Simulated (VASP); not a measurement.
**Run report: GaP, potential calculation (part 1 of 2)**

- system: GaP (Imm2, 4 atoms in the cell)
- method: Kohn-Sham DFT of a periodic cell, LDA, VASP PAW LDA potentials, recommended, no spin polarisation (VASP 6.6.1)

The structure was built on a prototype by a generator; it need not be a known phase.

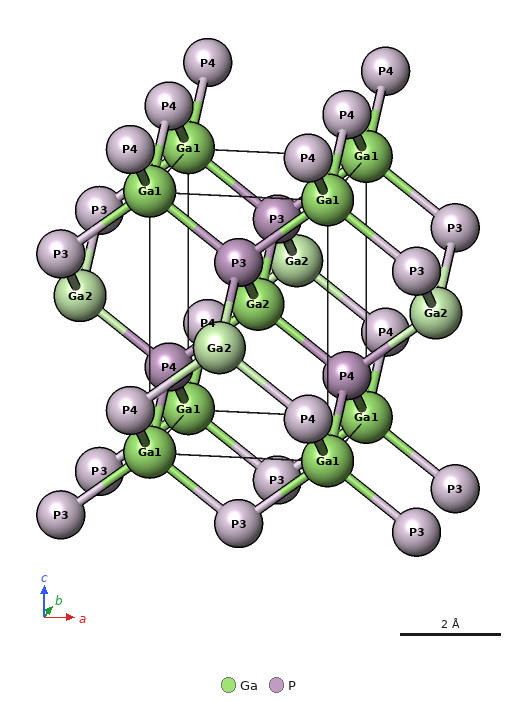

The structure as given in the input (ball-and-stick view of the cell of the calculation, set on other vectors, seen slightly off an axis; neighbours outside the cell are drawn fainter; atoms are numbered from 1 in the order of the input). Near neighbours in the crystal (not all of them lie inside the picture): Ga has 4 P at 2.30 to 2.33 Å; P has 4 Ga at 2.30 to 2.33 Å.

INCAR:
```
SYSTEM = GaP
PREC     = Accurate       ! precision mode
ENCUT    = 220            ! plane-wave cutoff, eV
EDIFF    = 1E-6           ! SCF threshold, eV
ISMEAR   = 0              ! smearing method
SIGMA    = 0.02           ! smearing width, eV
LREAL    = .False.        ! projectors in reciprocal space
LASPH    = .True.         ! aspherical terms in the spheres
NELM     = 100            ! most SCF steps
ALGO     = Fast           ! electronic algorithm
ISIF     = 2              ! what is computed and relaxed
LWAVE    = .False.        ! write WAVECAR
LCHARG   = .True.         ! write CHGCAR
GGA      = CA             ! functional
LVHAR    = .True.
```

KPOINTS:
```
regular mesh
0
Gamma
  3 2 3
  0 0 0
```

POSCAR:
```
GaP                                     
1.0
    3.8321619267      0.0000000000      0.0000000000
    0.0000000000      5.4194953700      0.0000000000
    0.0000000000      0.0000000000      3.6680888953
  Ga              P             
     2     2
Direct
     0.0000000000000000    0.9965439337905537    0.0000000000000000
     0.5000000000000000    0.4965439337905538    0.5000000000000000
     0.0000000000000000    0.2534560662094463    0.5000000000000000
     0.5000000000000000    0.7534560662094462    0.0000000000000000
```

Launched with:
```bash
cat potpaw_LDA.64/Ga_d/POTCAR potpaw_LDA.64/P/POTCAR > POTCAR
mpirun -np 1 vasp_std > vasp.out
```

OSZICAR:
```
N       E                     dE             d eps       ncg     rms          rms(c)
DAV:   1     0.152752716179E+03    0.15275E+03   -0.12048E+04   358   0.141E+03
DAV:   2    -0.835414954364E+01   -0.16111E+03   -0.15833E+03   400   0.304E+02
DAV:   3    -0.206865682259E+02   -0.12332E+02   -0.12299E+02   430   0.819E+01
DAV:   4    -0.209353460778E+02   -0.24878E+00   -0.24865E+00   426   0.122E+01
DAV:   5    -0.209422049050E+02   -0.68588E-02   -0.68521E-02   424   0.165E+00    0.825E+00
RMM:   6    -0.202369517942E+02    0.70525E+00   -0.13425E+00   458   0.848E+00    0.499E+00
RMM:   7    -0.201345991008E+02    0.10235E+00   -0.85531E-01   465   0.431E+00    0.179E+00
RMM:   8    -0.201190477688E+02    0.15551E-01   -0.86336E-02   459   0.249E+00    0.306E-01
RMM:   9    -0.201195743330E+02   -0.52656E-03   -0.16655E-02   508   0.936E-01    0.119E-01
RMM:  10    -0.201198633521E+02   -0.28902E-03   -0.37334E-03   538   0.432E-01    0.708E-02
RMM:  11    -0.201199617375E+02   -0.98385E-04   -0.11029E-03   510   0.270E-01    0.419E-02
RMM:  12    -0.201199468773E+02    0.14860E-04   -0.36367E-04   505   0.135E-01    0.865E-03
RMM:  13    -0.201199584673E+02   -0.11590E-04   -0.11544E-04   552   0.606E-02    0.766E-03
RMM:  14    -0.201199599224E+02   -0.14551E-05   -0.30912E-05   452   0.334E-02    0.437E-03
RMM:  15    -0.201199608845E+02   -0.96206E-06   -0.11681E-05   318   0.156E-02    0.486E-03
RMM:  16    -0.201199611871E+02   -0.30263E-06   -0.49288E-06   283   0.968E-03
   1 F= -.20119961E+02 E0= -.20119961E+02  d E =-.552013E-21
```

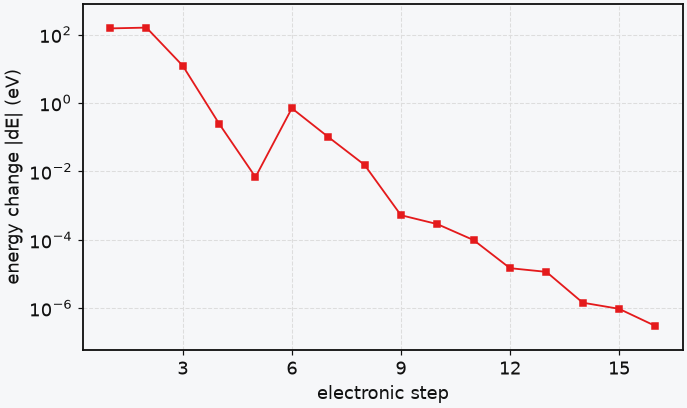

Convergence of the self-consistent field: energy change |dE| against the electronic step. It takes 16 electronic steps. The density is held fixed in the first few steps, and dE rises again when its update begins.

Parts of OUTCAR:
```
SYSTEM = GaP
   PREC = Accurate
   ENCUT = 220
   EDIFF = 1E-6
   ISMEAR = 0
   LREAL = .False.
   LASPH = .True.
   NELM = 100
   ISIF = 2
   GGA = CA

 ion  position               nearest neighbor table
   1  0.000  0.997  0.000-   3 2.30   3 2.30   4 2.33   4 2.33
   2  0.500  0.497  0.500-   4 2.30   4 2.30   3 2.33   3 2.33
   3  0.000  0.253  0.500-   1 2.30   1 2.30   2 2.33   2 2.33
   4  0.500  0.753  0.000-   2 2.30   2 2.30   1 2.33   1 2.33

  LATTYP: Found a simple orthorhombic cell.
 ALAT       =     3.6680888953
 B/A-ratio  =     1.0447298405
 C/A-ratio  =     1.4774711095

  Lattice vectors:

 A1 = (   0.0000000000,   0.0000000000,   3.6680888953)
 A2 = (   3.8321619267,   0.0000000000,   0.0000000000)
 A3 = (   0.0000000000,   5.4194953700,   0.0000000000)

Analysis of symmetry for initial positions (statically):
=====================================================================
 Subroutine PRICEL returns following result:

  LATTYP: Found a body centered orthorhombic cell.
 ALAT       =     3.6680888953
 B/A-ratio  =     1.0447298405
 C/A-ratio  =     1.4774711095

  Lattice vectors:

 A1 = (  -1.9160809633,  -2.7097476850,  -1.8340444476)
 A2 = (   1.9160809633,  -2.7097476850,   1.8340444476)
 A3 = (  -1.9160809633,   2.7097476850,   1.8340444476)

   2 primitive cells build up your supercell.

 Routine SETGRP: Setting up the symmetry group for a
 simple orthorhombic supercell.

 Subroutine GETGRP returns: Found  4 space group operations
 (whereof  4 operations were pure point group operations)
 out of a pool of  8 trial point group operations.

The static configuration has the point symmetry C_2v.

Analysis of symmetry for dynamics (positions and initial velocities):
=====================================================================
 Subroutine PRICEL returns following result:

  LATTYP: Found a body centered orthorhombic cell.
 ALAT       =     3.6680888953
 B/A-ratio  =     1.0447298405
 C/A-ratio  =     1.4774711095

  Lattice vectors:

 A1 = (  -1.9160809633,  -2.7097476850,  -1.8340444476)
 A2 = (   1.9160809633,  -2.7097476850,   1.8340444476)
 A3 = (  -1.9160809633,   2.7097476850,   1.8340444476)

   2 primitive cells build up your supercell.

 Routine SETGRP: Setting up the symmetry group for a
 simple orthorhombic supercell.

 Subroutine GETGRP returns: Found  4 space group operations
 (whereof  4 operations were pure point group operations)
 out of a pool of  8 trial point group operations.

The dynamic configuration has the point symmetry C_2v.

 Subroutine INISYM returns: Found  4 space group operations
 (whereof  4 operations are pure point group operations),
 and found     2 'primitive' translations

----------------------------------------------------------------------------------------

                                     Primitive cell

  volume of cell :      38.0901

  direct lattice vectors                    reciprocal lattice vectors
    -1.916080963 -2.709747685 -1.834044448    -0.260949307 -0.184519025  0.000000000
     1.916080963 -2.709747685  1.834044448     0.000000000 -0.184519025  0.272621528
    -1.916080963  2.709747685  1.834044448    -0.260949307  0.000000000  0.272621528

  length of vectors
     3.791809306  3.791809306  3.791809306     0.319596326  0.329195638  0.377381821

  position of ions in fractional coordinates (direct lattice)
     0.003456066  0.003456066  0.000000000
     0.746543934  0.246543934  0.500000000

  ion indices of the primitive-cell ions
   primitive index   ion index
                 1           1
                 2           4

----------------------------------------------------------------------------------------

 KPOINTS: regular mesh

Automatic generation of k-mesh.
 Grid dimensions read from file:
 generate k-points for:    3    2    3

 Generating k-lattice:

  Cartesian coordinates                     Fractional coordinates (reciprocal lattice)
     0.086983102  0.000000000  0.000000000     0.333333333  0.000000000  0.000000000
     0.000000000  0.092259512  0.000000000     0.000000000  0.500000000  0.000000000
     0.000000000  0.000000000  0.090873843     0.000000000  0.000000000  0.333333333

  Length of vectors
     0.086983102  0.092259512  0.090873843

  Shift w.r.t. Gamma in fractional coordinates (k-lattice)
     0.000000000  0.000000000  0.000000000

 Subroutine IBZKPT returns following result:
 ===========================================

 Found      8 irreducible k-points:

 Following reciprocal coordinates:
            Coordinates               Weight
  0.000000  0.000000  0.000000      1.000000
  0.333333  0.000000  0.000000      2.000000
  0.000000  0.500000  0.000000      1.000000
  0.333333  0.500000  0.000000      2.000000
  0.000000  0.000000  0.333333      2.000000
  0.333333  0.000000  0.333333      4.000000
  0.000000  0.500000  0.333333      2.000000
  0.333333  0.500000  0.333333      4.000000
   k-points           NKPTS =      8   k-points in BZ     NKDIM =      8   number of bands    NBANDS=     22
   number of dos      NEDOS =    301   number of ions     NIONS =      4
   total plane-waves  NPLWV =  10080
   dimension x,y,z NGX =    20 NGY =   28 NGZ =   18
   dimension x,y,z NGXF=    40 NGYF=   56 NGZF=   36
   ions per type =               2   2
   NGX,Y,Z   is equivalent  to a cutoff of   8.68,  8.59,  8.16 a.u.
   NGXF,Y,Z  is equivalent  to a cutoff of  17.35, 17.18, 16.32 a.u.
 SYSTEM =  GaP
   PREC   = accura    normal or accurate (medium, high low for compatibility)
   ISTART =      0    job   : 0-new  1-cont  2-samecut
   ICHARG =      2    charge: 1-file 2-atom 10-const
   ISPIN  =      1    spin polarized calculation?
   LNONCOLLINEAR =      F non collinear calculations
   LSORBIT =      F    spin-orbit coupling
   LASPH  =      T    aspherical Exc in radial PAW
   ENCUT  =  220.0 eV  16.17 Ry    4.02 a.u.   4.63  6.55  4.44*2*pi/ulx,y,z
   NELM   =    100;   NELMIN=  2; NELMDL= -5     # of ELM steps
   EDIFF  = 0.1E-05   stopping-criterion for ELM
   LREAL  =      F    real-space projection
   EDIFFG = 0.1E-04   stopping-criterion for IOM
   NSW    =      0    number of steps for IOM
   IBRION =     -1    ionic relax: 0-MD 1-quasi-New 2-CG
   NFREE  =      0    steps in history (QN), initial steepest desc. (CG)
   ISIF   =      2    stress and relaxation
   ISYM   =      2    0-nonsym 1-usesym 2-fastsym
   POTIM  = 0.5000    time-step for ionic-motion
   TEBEG  =    0.0;   TEEND  =   0.0 temperature during run
   PSTRESS=    0.0 pullay stress
   NELECT =      36.0000    total number of electrons
   NUPDOWN=      -1.0000    fix difference up-down
   EMIN   =  10.00;   EMAX   =-10.00  energy-range for DOS
   EFERMI =   0.00;   METHOD = LEGACY
   ISMEAR =     0;   SIGMA  =   0.02  broadening in eV -4-tet -1-fermi 0-gaus
   EFERMI_NEDOS =   21; number of points for ismear=-14 and -15
   IALGO  =     68    algorithm
   IMIX   =      4    mixing-type and parameters
     AMIX     =   0.40;   BMIX     =  1.00
     AMIX_MAG =   1.60;   BMIX_MAG =  1.00
  volume/ion in A,a.u.               =      19.05       128.52
  Fermi-wavevector in a.u.,A,eV,Ry     =   1.275151  2.409685 22.123196  1.626009
  Thomas-Fermi vector in A             =   2.407879
   LORBIT       =      0    0 simple, 1 ext, 2 COOP (PROOUT), +10 PAW based schemes
   GGA     = CA    functional components
   LHFCALC =     F    Hartree Fock is set to
   AEXX    =    0.0000 exact exchange contribution
   IVDW    =     0    specifies the selected vdW correction
   LEPSILON=     F    determine dielectric tensor
   LRPA    =     F    only Hartree local field effects (RPA)
 non-spin polarized calculation
 RMM-DIIS sequential band-by-band and
 Gauss-broadening in eV      SIGMA  =   0.02
  energy-cutoff  :      220.00
  volume of cell :       76.18
```

The VASP run behind this (4 atoms in its input) took 4.2 s on one MPI rank of Intel Xeon Platinum 8488C (Sapphire Rapids). The host was shared with other jobs.
